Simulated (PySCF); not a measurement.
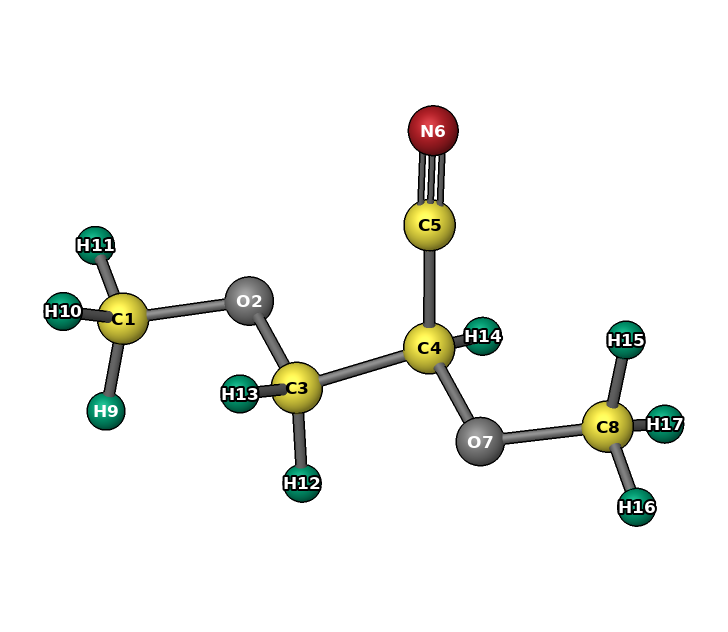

The questions are on isotropic NMR shieldings of the O atoms. Computed geometry: PBE0-D3(BJ)/def2-SVP optimisation. No frequency run is at hand to confirm it as a minimum. Method: GIAO PBE0/pcSseg-1 NMR shielding, non-relativistic, IEF-PCM methanol (PySCF 2.14.0).

Give the isotropic NMR shieldings of the O atoms atom by atom.

```
atom  σ (ppm)
  O2    325.9
  O7    314.3
```

Time and hardware: the PBE0/pcSseg-1 NMR shielding run behind this (17 atoms in its input) took 77 s on one thread (processor not recorded).
